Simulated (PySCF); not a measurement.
## NMR shielding calculation of C4H9GeN

System: C4H9GeN.
Method: GIAO mPW1PW91/pcseg-1 NMR shielding, non-relativistic, gas phase (PySCF 2.14.0).

The geometry comes from this level: GFN2-xTB. Figures and captions count atoms from 1; the log counts them from 0 in places.

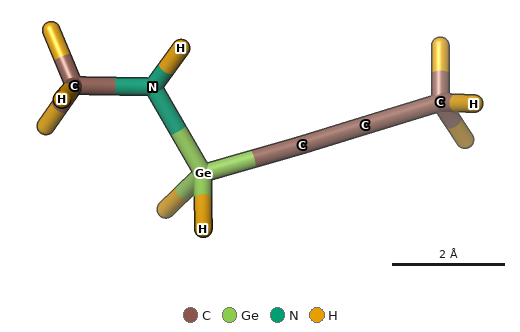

*The structure (stick view, seen at a tilt). Sticks mark near contacts.*

## Key numbers

- outcome: converged
- total energy: −2289.366900 hartree
- HOMO: −6.48 eV
- LUMO: 0.38 eV
- dipole moment: 1.15 D
- isotropic shielding, C: 87.9 to 189.1 ppm
- isotropic shielding, Ge: 1565.5 ppm
- isotropic shielding, N: 257.6 ppm
- isotropic shielding, H: 26.9 to 32.5 ppm
- hardware: 1 CPU thread, shared host
- wall time: 14 s
- peak memory: 0.76 GiB

## Notes

Settings chosen away from the usual ones: mPW1PW91/pcseg-1. Spin–orbit coupling is left out, which matters for the heavy atoms.

## Input
```
{"job": {"kind": "nmr", "xc": "mPW1PW91", "basis": "pcseg-1", "pop": false}, "charge": 0, "multiplicity": 1}
C      3.670704     0.027858    -0.130042
C      2.269708    -0.069322    -0.476268
C      1.102486    -0.149522    -0.767521
Ge    -0.737230    -0.261928    -1.190786
N     -1.613215     0.214747     0.325889
C     -3.060664     0.263836     0.395060
H      4.045538    -0.945814     0.184603
H      4.243847     0.366774    -0.992581
H      3.803341     0.739138     0.684844
H     -1.134847     0.746059    -2.230723
H     -1.039325    -1.649115    -1.730022
H     -1.221236    -0.153458     1.182255
H     -3.371330     0.889490     1.234705
H     -3.435129     0.711453    -0.525171
H     -3.527061    -0.722206     0.508188
```

The first line tells a small driver script what to run in PySCF; the rest is the geometry in Å.

Launch command:
```bash
OMP_NUM_THREADS=1 python <driver script> task.json out
```

## Log
```
coarse grid: 55504 points
cycle   1  E = -2289.3099953417  dE = -6.826e-02  |g| = 4.722e-01  |ddm| = 4.198e+00
cycle   2  E = -2289.2854455559  dE =  2.455e-02  |g| = 5.688e-01  |ddm| = 1.194e+00
cycle   3  E = -2289.3637685960  dE = -7.832e-02  |g| = 1.122e-01  |ddm| = 6.705e-01
cycle   4  E = -2289.3662998595  dE = -2.531e-03  |g| = 4.654e-02  |ddm| = 1.328e-01
cycle   5  E = -2289.3667795077  dE = -4.796e-04  |g| = 1.994e-02  |ddm| = 5.146e-02
cycle   6  E = -2289.3668732428  dE = -9.374e-05  |g| = 3.345e-03  |ddm| = 2.039e-02
cycle   7  E = -2289.3668761354  dE = -2.893e-06  |g| = 5.873e-04  |ddm| = 4.217e-03
final grid: 117216 points
cycle   8  E = -2289.3668997890  dE = -1.688e-08  |g| = 6.233e-04  |ddm| = 2.672e-03
cycle   9  E = -2289.3668997276  dE =  6.142e-08  |g| = 7.887e-04  |ddm| = 1.334e-03
cycle  10  E = -2289.3668998799  dE = -1.523e-07  |g| = 2.261e-04  |ddm| = 8.020e-04
cycle  11  E = -2289.3668998924  dE = -1.255e-08  |g| = 1.796e-05  |ddm| = 1.827e-04
cycle  12  E = -2289.3668998925  dE = -8.595e-11  |g| = 4.489e-06  |ddm| = 2.690e-05
```

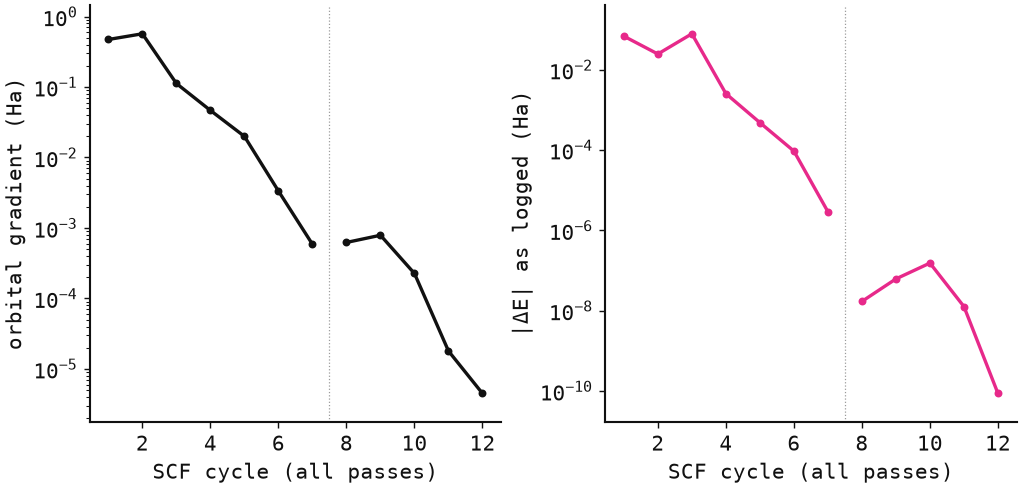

*Convergence of the self-consistent field: orbital gradient and size of the energy change against the SCF cycle. The dotted line marks the change from a coarse to the final integration grid.*

The first 7 cycles use a coarse grid, the final grid takes over at cycle 8, and the field converges after 12 cycles in all.

```
converged SCF energy = -2289.3668998925

GIAO shielding tensors (ppm)
atom      isotropic    diamagn.    paramagn.     s11        s22        s33       span
  0 C      189.100     251.672     -62.572    179.863    180.314    207.123     27.260
  1 C       87.887     271.444    -183.557     -6.121     -0.484    270.265    276.386
  2 C      117.980     263.498    -145.518     35.651     43.847    274.443    238.793
  3 Ge    1565.501    2757.911   -1192.410   1459.448   1524.728   1712.329    252.881
  4 N      257.559     323.733     -66.174    215.499    259.431    297.747     82.248
  5 C      160.209     239.566     -79.357    136.353    148.167    196.107     59.754
  6 H       29.868      28.005       1.863     24.798     28.272     36.532     11.734
  7 H       29.838      25.940       3.898     24.778     28.139     36.596     11.818
  8 H       29.824      30.028      -0.204     24.730     28.394     36.347     11.616
  9 H       27.348      30.653      -3.304     21.025     22.099     38.922     17.897
 10 H       26.865      30.269      -3.404     20.187     21.680     38.727     18.540
 11 H       32.510      36.513      -4.003     21.699     32.642     43.190     21.491
 12 H       28.840      27.158       1.682     23.603     26.472     36.445     12.843
 13 H       29.407      27.854       1.553     24.843     27.367     36.012     11.169
 14 H       29.004      26.954       2.050     23.462     26.824     36.725     13.263
```

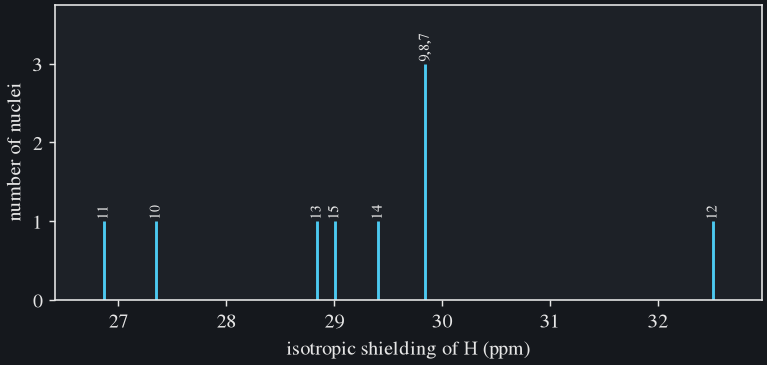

*Isotropic shieldings of the hydrogen nuclei in this fixed geometry, labelled by atom number; shielding grows to the right, so chemical shift grows to the left.*

The least shielded is H11 (26.9 ppm), the most shielded H12 (32.5 ppm).

Hardware used: one thread of Arm Neoverse V1. The machine was shared with other jobs.
